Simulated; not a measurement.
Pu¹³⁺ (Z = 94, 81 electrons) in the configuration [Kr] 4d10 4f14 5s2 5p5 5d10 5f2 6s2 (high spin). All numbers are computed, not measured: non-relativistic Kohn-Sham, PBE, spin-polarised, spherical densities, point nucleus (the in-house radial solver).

```
Z 94
configuration [Kr] 4d10 4f14 5s2 5p5 5d10 5f2 6s2
relativity non-relativistic
functional pbe,pbe
spin polarised
nucleus point
```

Wanted: the radial probability densities P² of 5f up, 5d up, 6s up and 5p up, each times its occupation.

5p up: outer maximum at 0.708 bohr, ⟨r⟩ = 0.743 bohr, 3 nodes, eigenvalue −416.9 eV; 5d up: outer maximum at 0.751 bohr, ⟨r⟩ = 0.805 bohr, 2 nodes, eigenvalue −322.6 eV; 5f up: outer maximum at 0.856 bohr, ⟨r⟩ = 0.959 bohr, 1 node, eigenvalue −208.8 eV; 6s up: outer maximum at 1.34 bohr, ⟨r⟩ = 1.36 bohr, 5 nodes, eigenvalue −211.9 eV.

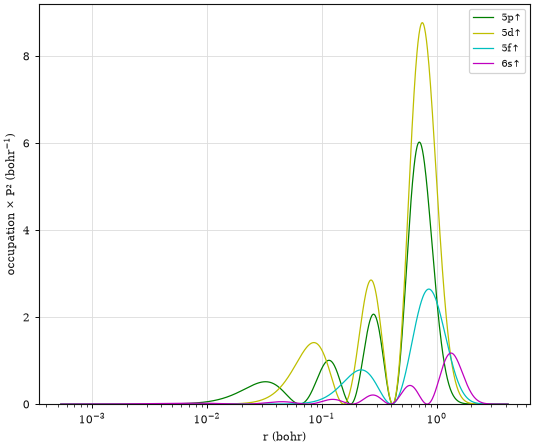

Timing: the run behind this took 0.26 s of wall time on one thread (processor not recorded).
